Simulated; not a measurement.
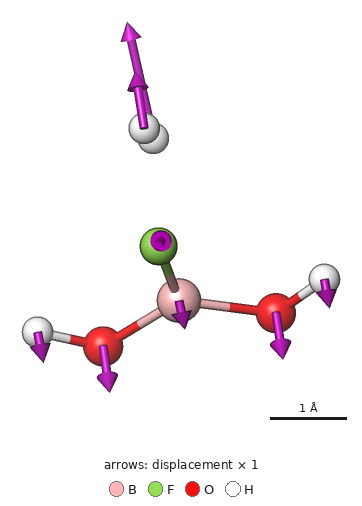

This is a relaxation of BH4O2F. The starting structure is drawn; purple arrows show the displacements, at their true length. The two geometries are superimposed by the best rigid fit.

The picture is a ball-and-stick view, seen at a tilt.

The run was meant to prepare an end point of a later path (reaction) calculation, from a guessed geometry; whether the relaxed structure still is that end point isn't judged here.

These are results of RKS B3LYP/cc-pVDZ, not measurements. Set-up: no spin polarisation; force threshold 0.03 eV/Å; at most 50 steps.

> Atoms of which element are displaced furthest, and by how much?

Hydrogen: up to 1.58 Å, against 0.70 Å for oxygen.

> What happened in the run?

The atom that moves furthest after the best rigid fit is an H atom (1.58 Å). Largest moves by element: H 1.58 Å, O 0.70 Å, F 0.60 Å, B 0.40 Å. Near-neighbour distances that change, for instance: H–H 0.718 → 0.762 Å, B–F 1.343 → 1.362 Å. After 21 accepted moves (26 points after the start) the energy has fallen by 0.191 eV. Largest force component: 1.5 eV/Å at the start, 0.0028 eV/Å at the end. The line search rejected the trial steps at points 2, 10, 13, 19, 22 of the run, counted from 0. The forces were under the threshold at step 14 (counted from 0), but the run went on from there.

Run time: the B3LYP/cc-pVDZ relaxation behind this (8 atoms in its input) took 66 s of wall time on one thread of Arm Neoverse V1, with a peak memory of 0.13 GiB. Launch command: `dft run input.yaml --threads 1 --pin off --max-ram 2048MiB --backend cpu --events-out ev --progress --plain --runs-dir out`. The host was shared, so the time is rough. The program was a development build.
